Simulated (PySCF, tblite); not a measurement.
# CH2S: changes of charge, part 2 of 4

tblite 0.8.0 and PySCF 2.14.0. Atoms count from 0. Earlier steps stand in the parts before.

## 13. Single point (CH₂S+ (doublet), C=[S+]): B3LYP-D3(BJ)/ma-def2-TZVP

Geometry: PBE0-D3(BJ)/ma-def2-SVP.

Job settings and geometry (Å):

```
{"job": {"kind": "sp", "xc": "B3LYP", "basis": "ma-def2-TZVP", "d3": "d3bj", "grid": 2}, "charge": 1, "multiplicity": 2}
C     -0.096911     0.020015    -0.215231
S      1.435413    -0.196691    -0.582557
H     -0.656990     0.900159    -0.588337
H     -0.640692    -0.704132     0.423129
```

Standard output:

```text
final grid: 33704 points
cycle   1  E = -437.1154113003  dE =  1.231e-02  |g| = 3.184e-01  |ddm| = 5.667e-01
cycle   2  E = -436.9527623992  dE =  1.626e-01  |g| = 6.168e-01  |ddm| = 7.060e-01
cycle   3  E = -437.1681148480  dE = -2.154e-01  |g| = 8.734e-02  |ddm| = 4.658e-01
cycle   4  E = -437.1718955664  dE = -3.781e-03  |g| = 1.314e-02  |ddm| = 6.541e-02
cycle   5  E = -437.1720192006  dE = -1.236e-04  |g| = 3.375e-03  |ddm| = 1.253e-02
cycle   6  E = -437.1720339418  dE = -1.474e-05  |g| = 1.286e-03  |ddm| = 4.217e-03
cycle   7  E = -437.1720424372  dE = -8.495e-06  |g| = 7.002e-04  |ddm| = 4.327e-03
cycle   8  E = -437.1720459120  dE = -3.475e-06  |g| = 2.375e-04  |ddm| = 3.833e-03
cycle   9  E = -437.1720462457  dE = -3.337e-07  |g| = 3.714e-05  |ddm| = 1.435e-03
cycle  10  E = -437.1720462489  dE = -3.140e-09  |g| = 1.409e-05  |ddm| = 1.229e-04
converged SCF energy = -437.1720462489
```

Run time: 1.6 s. Hardware: 1 thread of Arm Neoverse V1, shared host.

## 14. Single point (CH2S− (doublet)): B3LYP-D3(BJ)/ma-def2-TZVP

Geometry: PBE0-D3(BJ)/ma-def2-SVP, that of another charge or spin state.

Job settings and geometry (Å):

```
{"job": {"kind": "sp", "xc": "B3LYP", "basis": "ma-def2-TZVP", "d3": "d3bj", "grid": 2}, "charge": -1, "multiplicity": 2}
C     -0.100015     0.016859    -0.204688
S      1.452509    -0.195374    -0.568340
H     -0.676394     0.878825    -0.573974
H     -0.655269    -0.690387     0.430193
```

Standard output:

```text
final grid: 33704 points
cycle   1  E = -437.4303034302  dE =  5.974e-02  |g| = 3.963e-01  |ddm| = 1.818e+00
cycle   2  E = -437.3026484872  dE =  1.277e-01  |g| = 6.614e-01  |ddm| = 1.840e+00
cycle   3  E = -437.5252236714  dE = -2.226e-01  |g| = 9.229e-02  |ddm| = 5.935e-01
cycle   4  E = -437.5297168454  dE = -4.493e-03  |g| = 3.969e-02  |ddm| = 1.759e-01
cycle   5  E = -437.5305955014  dE = -8.787e-04  |g| = 3.001e-03  |ddm| = 3.379e-02
cycle   6  E = -437.5306130460  dE = -1.754e-05  |g| = 1.311e-03  |ddm| = 1.850e-02
cycle   7  E = -437.5306180459  dE = -5.000e-06  |g| = 6.709e-04  |ddm| = 1.073e-02
cycle   8  E = -437.5306188998  dE = -8.538e-07  |g| = 1.450e-04  |ddm| = 4.001e-03
cycle   9  E = -437.5306189348  dE = -3.500e-08  |g| = 3.725e-05  |ddm| = 7.675e-04
cycle  10  E = -437.5306189361  dE = -1.339e-09  |g| = 1.758e-05  |ddm| = 1.214e-04
converged SCF energy = -437.5306189361
```

It took 1.8 s on 1 thread of Arm Neoverse V1, shared host.

## 15. Relaxing the molecule with GFN2-xTB

This step treats CH2S− (doublet), labelled `[CH2][S-]` (the label fixes atoms and charge, not where charge and spin sit).

Job settings and geometry (Å):

```
{"job": {"kind": "relax", "xc": "GFN2-xTB", "basis": "xTB"}, "charge": -1, "multiplicity": 2}
C     -0.083800     0.010700    -0.210000
S      1.441800    -0.186700    -0.591400
H     -0.658900     0.871200    -0.570800
H     -0.657800    -0.675800     0.409600
```

Standard output:

```text
step      E/eV     max force
  0    -177.66439    4.330
  1    -177.85850    1.033
  2    -177.87426    0.289
  3    -177.87624    0.075
  4    -177.87647    0.055
  5    -177.87669    0.062
  6    -177.87685    0.049
  7    -177.87696    0.029
  8    -177.87698    0.013
  9    -177.87699    0.012
 10    -177.87700    0.014
 11    -177.87702    0.032
 12    -177.87728    0.152
 13    -177.87670    0.332
 14    -177.87764    0.161
 15    -177.87886    0.151
 16    -177.87651    0.125
 17    -177.84739    1.698
 18    -177.87732    0.062
 19    -177.87767    0.088
 20    -177.87733    0.135
 21    -177.88153    0.221
 22    -177.77488    1.668
 23    -177.88259    0.298
 24    -177.88284    0.379
 25    -177.88246    0.395
 26    -177.81202    1.581
 27    -177.88934    0.144
 28    -177.89268    0.122
 29    -177.87327    0.674
 30    -177.89551    0.079
 31    -177.89642    0.046
 32    -177.89673    0.030
 33    -177.89677    0.021
 34    -177.89680    0.013
 35    -177.89682    0.008
```

Along the way: (not every step is listed) (the energy doesn't fall at every step)

| step | energy from step 0 (eV) | largest force (eV/Å) |
| --- | --- | --- |
| 0 | 0.0000 | 4.3299 |
| 1 | -0.1941 | 1.0326 |
| 2 | -0.2099 | 0.2889 |
| 3 | -0.2118 | 0.0749 |
| 4 | -0.2121 | 0.0552 |
| 5 | -0.2123 | 0.0624 |
| 6 | -0.2125 | 0.0491 |
| 7 | -0.2126 | 0.0287 |
| 8 | -0.2126 | 0.0134 |
| 10 | -0.2126 | 0.0139 |
| 12 | -0.2129 | 0.1521 |
| 14 | -0.2133 | 0.1615 |
| 16 | -0.2121 | 0.1252 |
| 18 | -0.2129 | 0.0623 |
| 20 | -0.2129 | 0.1353 |
| 22 | -0.1105 | 1.6682 |
| 24 | -0.2184 | 0.3790 |
| 26 | -0.1476 | 1.5805 |
| 28 | -0.2283 | 0.1222 |
| 30 | -0.2311 | 0.0787 |
| 31 | -0.2320 | 0.0458 |
| 32 | -0.2323 | 0.0299 |
| 33 | -0.2324 | 0.0206 |
| 34 | -0.2324 | 0.0135 |
| 35 | -0.2324 | 0.0079 |

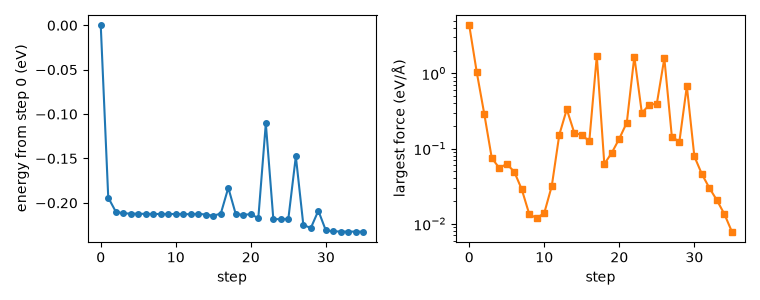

Energy and largest force along the relaxation.

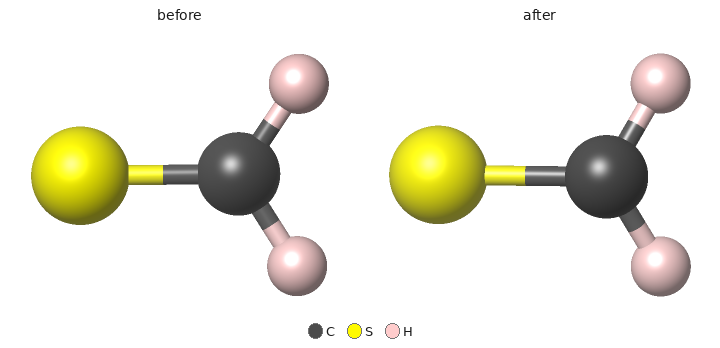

The geometry before (left) and after (right).

Close pairs (by a distance rule), those that changed most:

| bond | before (Å) | after (Å) | change (Å) |
| --- | --- | --- | --- |
| C0–S1 | 1.585 | 1.702 | +0.117 |
| C0–H2 | 1.096 | 1.088 | -0.008 |
| C0–H3 | 1.088 | 1.088 | -0.000 |

The final coordinates are the input of the step that follows.

## 16. Infrared spectrum with GFN2-xTB

Job settings and geometry (Å):

```
{"job": {"kind": "ir", "xc": "GFN2-xTB", "basis": "xTB"}, "charge": -1, "multiplicity": 2}
C     -0.093128     0.110338    -0.071353
S      1.477109    -0.225262    -0.634264
H     -0.681018     0.844818    -0.618447
H     -0.661663    -0.710425     0.361547
```

Standard output:

```text
mode    cm-1     km/mol
  1     531.6     23.98
  2     912.1      6.28
  3     957.2      2.14
  4    1410.7     84.71
  5    2898.6    208.54
  6    2918.1    175.81
ZPE 57.590  H(298)-E 68.303  G(298)-E -4.975 kJ/mol  S 245.78 J/(mol K)
```

Which atoms move in the most intense modes:

| cm⁻¹ | km/mol | atoms |
| --- | --- | --- |
| 532 | 24.0 | H2 38 %, H3 38 %, C0 24 % |
| 912 | 6.3 | C0 60 %, S1 30 % |
| 957 | 2.1 | H3 43 %, H2 43 %, C0 13 % |
| 1411 | 84.7 | H3 45 %, H2 45 % |
| 2899 | 208.5 | H2 46 %, H3 44 %, C0 10 % |
| 2918 | 175.8 | H3 50 %, H2 47 % |

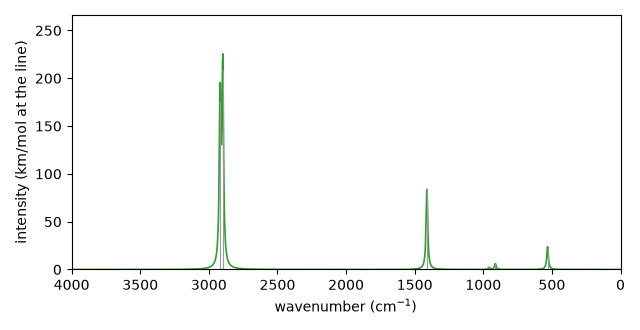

The infrared spectrum from these modes, unscaled. Lines are broadened to a width of 14 cm⁻¹ (Lorentzian).

## 17. Optimising the geometry at PBE0-D3(BJ)/ma-def2-SVP

This step treats CH2S− (doublet), labelled `[CH2][S-]` (the label fixes atoms and charge, not where charge and spin sit).

Job settings and geometry (Å):

```
{"job": {"xc": "PBE0", "basis": "ma-def2-SVP", "d3": "d3bj", "grid": 1, "kind": "geom"}, "charge": -1, "multiplicity": 2}
C     -0.093128     0.110338    -0.071353
S      1.477109    -0.225262    -0.634264
H     -0.681018     0.844818    -0.618447
H     -0.661663    -0.710425     0.361547
```

Standard output:

```text
step   0  E = -437.14366778  max force = 0.013060
step   1  E = -437.14532412  max force = 0.008526
step   2  E = -437.14558760  max force = 0.002157
step   3  E = -437.14555518  max force = 0.002999
step   4  E = -437.14565880  max force = 0.000196
step   5  E = -437.14565922  max force = 0.000110
optimisation converged
```

Run time: 4.5 s. Hardware: 1 thread of Arm Neoverse V1, shared host.

Step by step:

| step | energy from step 0 (eV) | largest force component (eV/Å) |
| --- | --- | --- |
| 0 | 0.0000 | 0.6716 |
| 1 | -0.0451 | 0.4384 |
| 2 | -0.0522 | 0.1109 |
| 3 | -0.0514 | 0.1542 |
| 4 | -0.0542 | 0.0101 |
| 5 | -0.0542 | 0.0057 |

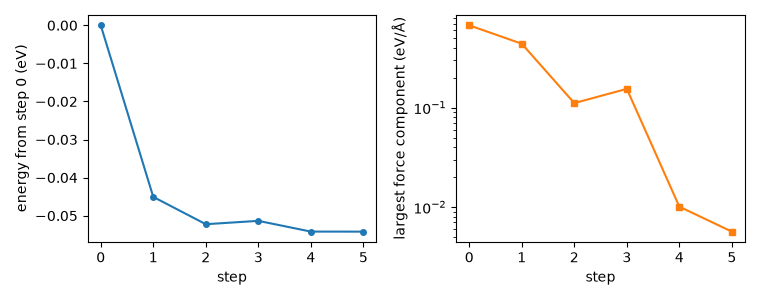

Energy and force, step by step.

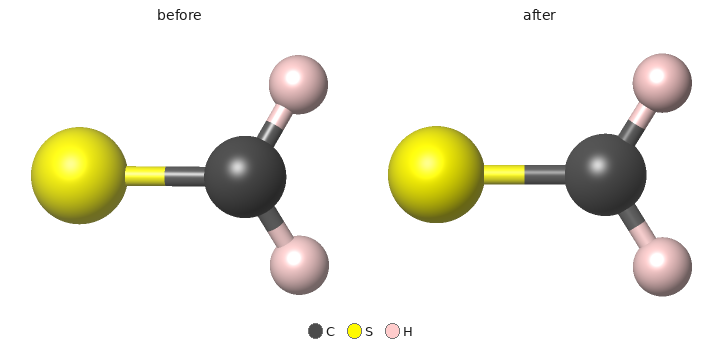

Before and after, at one scale.

Distances of close pairs at the start and the end, largest changes first:

| bond | before (Å) | after (Å) | change (Å) |
| --- | --- | --- | --- |
| C0–S1 | 1.702 | 1.714 | +0.012 |
| C0–H3 | 1.088 | 1.100 | +0.011 |
| C0–H2 | 1.088 | 1.100 | +0.011 |

The end geometry stands in the next job.

| at the end point | value |
| --- | --- |
| point group (found at 0.08 Å tolerance) | C2v |
| rotational constants (GHz, main isotopes) | 286.7, 15.774, 14.951 |
| ⟨S²⟩ | 0.756 |

## 18. Harmonic vibrations (CH2S− (doublet), [CH2][S-]): PBE0-D3(BJ)/ma-def2-SVP

Job settings and geometry (Å):

```
{"job": {"xc": "PBE0", "basis": "ma-def2-SVP", "d3": "d3bj", "grid": 2, "kind": "hessian"}, "charge": -1, "multiplicity": 2}
C     -0.124944     0.022287    -0.210933
S      1.530995    -0.205337    -0.588664
H     -0.688148     0.892058    -0.579169
H     -0.677601    -0.689305     0.419522
```

Standard output:

```text
coarse grid: 3952 points
cycle   1  E = -437.0540674935  dE = -4.395e-02  |g| = 2.369e-01  |ddm| = 1.494e+00
cycle   2  E = -437.0451725636  dE =  8.895e-03  |g| = 2.945e-01  |ddm| = 1.121e+00
cycle   3  E = -437.1037863491  dE = -5.861e-02  |g| = 1.627e-02  |ddm| = 5.397e-01
cycle   4  E = -437.1037857660  dE =  5.830e-07  |g| = 1.853e-02  |ddm| = 4.960e-02
cycle   5  E = -437.1039926079  dE = -2.068e-04  |g| = 2.910e-03  |ddm| = 2.560e-02
cycle   6  E = -437.1040007728  dE = -8.165e-06  |g| = 1.044e-03  |ddm| = 5.895e-03
final grid: 33704 points
cycle   7  E = -437.1456627236  dE = -5.312e-06  |g| = 3.253e-03  |ddm| = 1.297e-02
cycle   8  E = -437.1456531248  dE =  9.599e-06  |g| = 5.196e-03  |ddm| = 9.268e-03
cycle   9  E = -437.1456688883  dE = -1.576e-05  |g| = 2.803e-04  |ddm| = 6.006e-03
cycle  10  E = -437.1456689592  dE = -7.097e-08  |g| = 1.306e-04  |ddm| = 7.568e-04
cycle  11  E = -437.1456689823  dE = -2.309e-08  |g| = 5.274e-05  |ddm| = 3.884e-04
cycle  12  E = -437.1456689868  dE = -4.530e-09  |g| = 1.526e-05  |ddm| = 1.998e-04
cycle  13  E = -437.1456689871  dE = -2.743e-10  |g| = 5.705e-06  |ddm| = 4.749e-05
cycle  14  E = -437.1456689872  dE = -3.587e-11  |g| = 1.270e-06  |ddm| = 1.433e-05
converged SCF energy = -437.1456689872

mode    cm-1
  1     298.6
  2     885.0
  3     926.0
  4    1397.1
  5    3073.1
  6    3163.0
ZPE 58.275  H(298)-E 69.597  G(298)-E -3.072 kJ/mol  S 243.73 J/(mol K)
```

It took 12 s on 1 thread of Arm Neoverse V1, shared host; peak memory 0.61 GiB.

Zero-point energy 58.27 kJ/mol (xTB gave 57.59).

## 19. Single point (CH₂S): B3LYP-D3(BJ)/ma-def2-TZVP

Geometry: PBE0-D3(BJ)/ma-def2-SVP, that of another charge or spin state.

Job settings and geometry (Å):

```
{"job": {"kind": "sp", "xc": "B3LYP", "basis": "ma-def2-TZVP", "d3": "d3bj", "grid": 2}, "charge": 0, "multiplicity": 1}
C     -0.124944     0.022287    -0.210933
S      1.530995    -0.205337    -0.588664
H     -0.688148     0.892058    -0.579169
H     -0.677601    -0.689305     0.419522
```

Standard output:

```text
coarse grid: 3952 points
cycle   1  E = -437.4898727105  dE = -3.367e-02  |g| = 2.264e-01  |ddm| = 1.407e+00
cycle   2  E = -437.4049476142  dE =  8.493e-02  |g| = 5.812e-01  |ddm| = 7.331e-01
cycle   3  E = -437.5084758146  dE = -1.035e-01  |g| = 5.183e-02  |ddm| = 4.548e-01
cycle   4  E = -437.5091884826  dE = -7.127e-04  |g| = 2.465e-02  |ddm| = 7.393e-02
cycle   5  E = -437.5093385901  dE = -1.501e-04  |g| = 1.761e-03  |ddm| = 1.781e-02
cycle   6  E = -437.5093391377  dE = -5.476e-07  |g| = 8.415e-04  |ddm| = 1.967e-03
final grid: 33704 points
cycle   7  E = -437.5064552406  dE = -4.124e-06  |g| = 4.633e-03  |ddm| = 1.156e-02
cycle   8  E = -437.5064248481  dE =  3.039e-05  |g| = 1.117e-02  |ddm| = 9.480e-03
cycle   9  E = -437.5064603561  dE = -3.551e-05  |g| = 8.216e-04  |ddm| = 8.054e-03
cycle  10  E = -437.5064605959  dE = -2.397e-07  |g| = 1.446e-04  |ddm| = 9.667e-04
cycle  11  E = -437.5064606000  dE = -4.130e-09  |g| = 3.048e-05  |ddm| = 1.216e-04
converged SCF energy = -437.5064606000
```

It took 0.75 s on 1 thread of Arm Neoverse V1, shared host.

## 20. Single point (CH2S− (doublet), [CH2][S-]): B3LYP-D3(BJ)/ma-def2-TZVP

Geometry: PBE0-D3(BJ)/ma-def2-SVP.

Job settings and geometry (Å):

```
{"job": {"kind": "sp", "xc": "B3LYP", "basis": "ma-def2-TZVP", "d3": "d3bj", "grid": 2}, "charge": -1, "multiplicity": 2}
C     -0.124944     0.022287    -0.210933
S      1.530995    -0.205337    -0.588664
H     -0.688148     0.892058    -0.579169
H     -0.677601    -0.689305     0.419522
```

Standard output:

```text
final grid: 33704 points
cycle   1  E = -437.4357245500  dE =  5.896e-02  |g| = 3.962e-01  |ddm| = 1.390e+00
cycle   2  E = -437.2806970564  dE =  1.550e-01  |g| = 7.003e-01  |ddm| = 1.437e+00
cycle   3  E = -437.5290663106  dE = -2.484e-01  |g| = 1.089e-01  |ddm| = 5.266e-01
cycle   4  E = -437.5353150177  dE = -6.249e-03  |g| = 4.184e-02  |ddm| = 1.743e-01
cycle   5  E = -437.5363539554  dE = -1.039e-03  |g| = 3.387e-03  |ddm| = 3.391e-02
cycle   6  E = -437.5363796576  dE = -2.570e-05  |g| = 1.619e-03  |ddm| = 1.695e-02
cycle   7  E = -437.5363868070  dE = -7.149e-06  |g| = 7.886e-04  |ddm| = 9.854e-03
cycle   8  E = -437.5363877213  dE = -9.143e-07  |g| = 1.832e-04  |ddm| = 2.820e-03
cycle   9  E = -437.5363877628  dE = -4.143e-08  |g| = 4.447e-05  |ddm| = 6.417e-04
cycle  10  E = -437.5363877647  dE = -1.931e-09  |g| = 2.095e-05  |ddm| = 1.464e-04
converged SCF energy = -437.5363877647
```

Wall time 1.8 s (1 thread of Arm Neoverse V1, shared host).

## 21. Changes of charge: B3LYP-D3(BJ)/ma-def2-TZVP

This step combines the energies above: geometries from PBE0-D3(BJ)/ma-def2-SVP, zero-point and thermal terms from PBE0-D3(BJ)/ma-def2-SVP.

Job settings and geometry (Å):

```
{"job": {"kind": "rx", "dirs": [1, -1], "geom": {"xc": "PBE0", "basis": "ma-def2-SVP", "d3": "d3bj", "grid": 1}, "hess": 1, "level": {"xc": "B3LYP", "basis": "ma-def2-TZVP", "d3": "d3bj"}}, "charge": 0, "multiplicity": 1}
C     -0.100015     0.016859    -0.204688
S      1.452509    -0.195374    -0.568340
H     -0.676394     0.878825    -0.573974
H     -0.655269    -0.690387     0.430193
```

Output (the driver's rows laid out field by field):

```text
ionisation and electron attachment, B3LYP-D3(BJ)/ma-def2-TZVP // PBE0-D3(BJ)/ma-def2-SVP

row 1
  change                  oxidation
  charge                  1
  multiplicity            2
  vertical_ev             9.3157
  vertical_s2             0.761
  formula                 CH2S
  smiles                  C=[S+]
  kept                    yes
  pieces                  1
  point_group             C2v
  adiabatic_electronic_ev 9.307
  adiabatic_ev            9.2772
  free_energy_ev          9.259
  s2                      0.76
  bonds_moved             0 1 1.609 1.591; 0 3 1.101 1.108; 0 2 1.101 1.108
  spin_on                 1 S 1.001; 0 C -0.102
  charge_moved            1 S 0.711; 2 H 0.11; 3 H 0.11
  vertical_back_ev        9.29
  relaxation_parent_ev    0.017
  relaxation_ion_ev       0.0087
  reorganisation_ev       0.0257

row 2
  change                  reduction
  charge                  -1
  multiplicity            2
  vertical_ev             0.4503
  vertical_s2             0.755
  formula                 CH2S
  smiles                  [CH2][S-]
  kept                    yes
  pieces                  1
  point_group             C2v
  adiabatic_electronic_ev 0.6072
  adiabatic_ev            0.6785
  free_energy_ev          0.7065
  s2                      0.756
  bonds_moved             0 1 1.609 1.714
  spin_on                 0 C 0.709; 1 S 0.331
  charge_moved            1 S -0.571; 0 C -0.295
  vertical_back_ev        0.8144
  relaxation_parent_ev    0.2071
  relaxation_ion_ev       0.157
  reorganisation_ev       0.3641
```

Run time: 48 s. Hardware: 1 thread of Arm Neoverse V1, shared host.

Energy taken up on oxidation, or given off on reduction (eV; adiabatic with zero-point energy):

| change | product | vertical | adiabatic | free energy | reorganisation | ⟨S²⟩ |
| --- | --- | --- | --- | --- | --- | --- |
| oxidation (multiplicity 2) | C=[S+] | 9.32 | 9.28 | 9.26 | 0.03 | 0.76 |
| reduction (multiplicity 2) | [CH2][S-] | 0.45 | 0.68 | 0.71 | 0.36 | 0.76 |

A SMILES label fixes atoms and charge, not where charge and spin end up.

On oxidation to multiplicity 2 charge changes most on S1 (+0.71 e), H2 (+0.11 e), H3 (+0.11 e); the spin sits on S1 (1.00), C0 (-0.10); the bond C0–S1 goes from 1.609 to 1.591 Å.

On reduction to multiplicity 2 charge changes most on S1 (-0.57 e), C0 (-0.29 e); the spin sits on C0 (0.71), S1 (0.33); the bond C0–S1 goes from 1.609 to 1.714 Å.

## 22. Single point (CH₂S): wavefunction

Geometry: PBE0-D3(BJ)/ma-def2-SVP.

Job settings and geometry (Å):

```
{"job": {"kind": "sp", "xc": "CCSD(T)", "basis": "jun-cc-pV(T+d)Z", "grid": 2}, "charge": 0, "multiplicity": 1}
C     -0.100015     0.016859    -0.204688
S      1.452509    -0.195374    -0.568340
H     -0.676394     0.878825    -0.573974
H     -0.655269    -0.690387     0.430193
```

With the program's defaults for keys left out, this is: wavefunction single point, frozen core, gas phase.

Standard output:

```text
final grid: 33704 points
cycle   1  E = -436.4955592410  dE =  1.289e-01  |g| = 4.198e-01  |ddm| = 1.276e+00
cycle   2  E = -436.5292037866  dE = -3.364e-02  |g| = 3.459e-01  |ddm| = 4.772e-01
cycle   3  E = -436.5580880006  dE = -2.888e-02  |g| = 3.601e-02  |ddm| = 1.942e-01
cycle   4  E = -436.5589449187  dE = -8.569e-04  |g| = 9.060e-03  |ddm| = 5.148e-02
cycle   5  E = -436.5590294623  dE = -8.454e-05  |g| = 3.722e-03  |ddm| = 1.482e-02
cycle   6  E = -436.5590432258  dE = -1.376e-05  |g| = 1.611e-03  |ddm| = 6.672e-03
cycle   7  E = -436.5590455895  dE = -2.364e-06  |g| = 4.657e-04  |ddm| = 3.220e-03
cycle   8  E = -436.5590458103  dE = -2.209e-07  |g| = 1.483e-04  |ddm| = 9.448e-04
cycle   9  E = -436.5590458338  dE = -2.345e-08  |g| = 2.191e-05  |ddm| = 3.812e-04
cycle  10  E = -436.5590458342  dE = -4.352e-10  |g| = 3.944e-06  |ddm| = 4.799e-05
converged SCF energy = -436.5590458342
E(HF, exact integrals) = -436.5590853423
E(MP2) = -436.8958769358
E(CCSD) = -436.9210581446
E(CCSD(T)) = -436.9398493619
T1 diagnostic = 0.0170
```

Run time: 28 s. Hardware: 1 thread of Arm Neoverse V1, shared host; peak memory 1.1 GiB.

## 23. Single point (CH₂S+ (doublet)): wavefunction

Geometry: PBE0-D3(BJ)/ma-def2-SVP, that of another charge or spin state.

Job settings and geometry (Å):

```
{"job": {"kind": "sp", "xc": "CCSD(T)", "basis": "jun-cc-pV(T+d)Z", "grid": 2}, "charge": 1, "multiplicity": 2}
C     -0.100015     0.016859    -0.204688
S      1.452509    -0.195374    -0.568340
H     -0.676394     0.878825    -0.573974
H     -0.655269    -0.690387     0.430193
```

Level: wavefunction single point, frozen core, gas phase.

Standard output:

```text
final grid: 33704 points
cycle   1  E = -436.2529647256  dE = -4.585e-02  |g| = 1.046e-01  |ddm| = 2.794e-01
cycle   2  E = -436.2587454135  dE = -5.781e-03  |g| = 4.811e-02  |ddm| = 1.202e-01
cycle   3  E = -436.2603863452  dE = -1.641e-03  |g| = 1.925e-02  |ddm| = 3.635e-02
cycle   4  E = -436.2609852876  dE = -5.989e-04  |g| = 9.764e-03  |ddm| = 2.492e-02
cycle   5  E = -436.2612967351  dE = -3.114e-04  |g| = 7.231e-03  |ddm| = 1.805e-02
cycle   6  E = -436.2615630147  dE = -2.663e-04  |g| = 6.712e-03  |ddm| = 1.683e-02
cycle   7  E = -436.2618955012  dE = -3.325e-04  |g| = 6.469e-03  |ddm| = 2.158e-02
cycle   8  E = -436.2627946682  dE = -8.992e-04  |g| = 5.678e-03  |ddm| = 6.494e-02
cycle   9  E = -436.2634977990  dE = -7.031e-04  |g| = 2.685e-03  |ddm| = 7.930e-02
cycle  10  E = -436.2635630906  dE = -6.529e-05  |g| = 1.192e-03  |ddm| = 1.824e-02
cycle  11  E = -436.2635383573  dE =  2.473e-05  |g| = 2.771e-03  |ddm| = 3.543e-02
cycle  12  E = -436.2635796065  dE = -4.125e-05  |g| = 4.117e-04  |ddm| = 2.415e-02
cycle  13  E = -436.2635806491  dE = -1.043e-06  |g| = 8.374e-05  |ddm| = 2.995e-03
cycle  14  E = -436.2635806482  dE =  8.585e-10  |g| = 6.024e-05  |ddm| = 1.152e-04
converged SCF energy = -436.2635806482
E(HF, exact integrals) = -436.2636194203
E(MP2) = -436.5437726904
E(CCSD) = -436.5821745732
E(CCSD(T)) = -436.5978839811
T1 diagnostic = 0.0656
```

It took 2.4 min on 1 thread of Arm Neoverse V1, shared host; peak memory 6.6 GiB.

[end of part 2 of 4]
